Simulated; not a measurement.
## Electronic structure of CH5ISnZn in real space

The calculation's input:

```
crystal:
  periodic: [false, false, false]
  atoms:
    - {symbol: C, position_ang: [-0.546937, -1.819990, 1.639727]}
    - {symbol: I, position_ang: [-3.128072, 0.086704, -1.193300]}
    - {symbol: Sn, position_ang: [-1.950785, 2.385681, 0.158220]}
    - {symbol: Zn, position_ang: [-1.229487, -0.155133, 0.912159]}
    - {symbol: H, position_ang: [-0.046559, -2.408342, 0.853989]}
    - {symbol: H, position_ang: [0.178894, -1.638861, 2.448300]}
    - {symbol: H, position_ang: [-1.369584, -2.429692, 2.046428]}
    - {symbol: H, position_ang: [-0.405360, 1.313506, 0.091316]}
    - {symbol: H, position_ang: [-2.159423, 1.284265, 1.669971]}
basis:
  gaussian:
    orbitals: def2-TZVPD
magnetization:
  spin_polarized: false
  initial_magnetization: 0
hamiltonian:
  xc: pbe0
output:
  forces: true
  orbitals: {seedname: orbitals}
```

Command:

```sh
dft run input.yaml --threads 2 --pin off --max-ram 4350MiB --events-out events.jsonl --progress --plain --runs-dir runs
```

Geometry: r2SCAN-D4/def2-SVP; core potentials replace the inner electrons of I and Sn.

All numbers below come from isolated molecule in a Gaussian basis; Kohn-Sham density functional theory, functional PBE0.

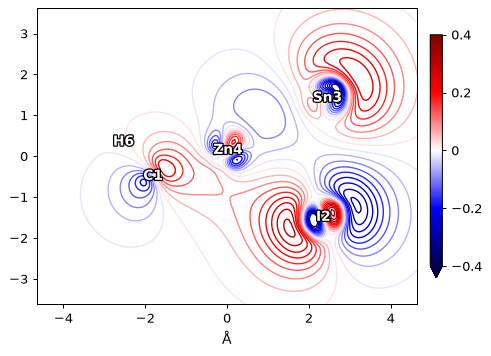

Figure 1. One frontier orbital on the plane of atoms C1, Zn4 and I2 (values in Å⁻³ᐟ²; the overall sign is arbitrary).

Question: Which orbital is it: HOMO or LUMO?

Answer: The HOMO, at −7.33 eV. Its weight (Hirshfeld) is mainly on I2 (about 40 %), Sn3 (about 35 %) and Zn4 (about 10 %).

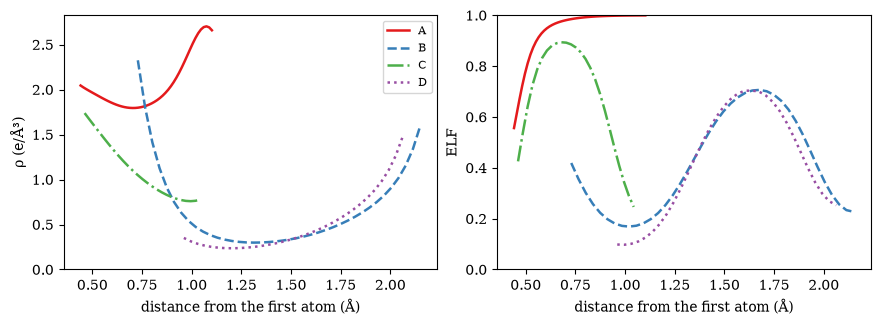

Figure 2. Electron density and ELF along straight lines between neighbouring atoms. The curves leave out the atomic cores.

Question: Which curve belongs to which contact (C–H, C–Zn, Sn–I and Zn–I)? The first atom named is at distance zero.

Answer: Curve A: C–H (1.10 Å): ρ at the midpoint is about 1.9 e/Å³; the ELF climbs to about 1 towards the hydrogen, as it does in any bond to H; an ordinary covalent bond to hydrogen. Curve B: Sn–I (2.92 Å): the density is about 0.32 e/Å³ at the midpoint; the ELF peaks at about 0.70 in the valence shell of I, 1.2 Å from its nucleus, and drops to about 0.15 between the two atoms. Curve C: C–Zn (1.94 Å): ρ is about 0.76 e/Å³ halfway; the ELF peaks at about 0.90 in the valence shell of C, 0.7 Å from its nucleus, and is about 0.40 at the midpoint. Curve D: Zn–I (2.85 Å): ρ at the midpoint is about 0.29 e/Å³, with its minimum of 0.24 e/Å³ about 1.2 Å from Zn; the ELF peaks at about 0.70 in the valence shell of I, 1.2 Å from its nucleus, and is about 0.55 at the midpoint.

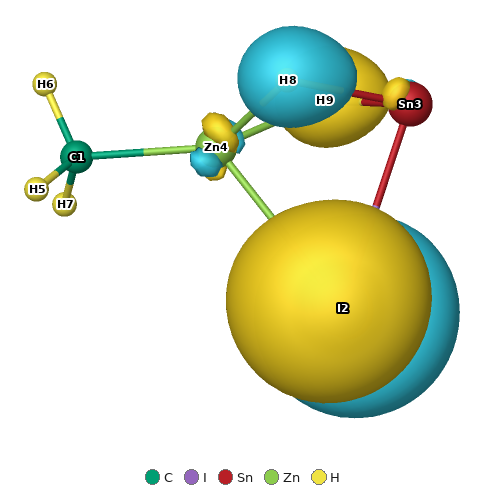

Figure 3. The HOMO−1 at ±0.1 Å⁻³ᐟ² (yellow and cyan are the two phases), seen at a tilt.

Question: What is the character of this orbital?

Answer: Its weight (Hirshfeld) is mainly on I2 (about 80 %) and Sn3 (about 5 %); largely a lone pair of I2. Its energy is −7.37 eV.

Timing: the run behind this (9 atoms in its input) took 17 s of wall time on 2 threads of Arm Neoverse V1. The host was shared, so the time is rough. The program was a development build.
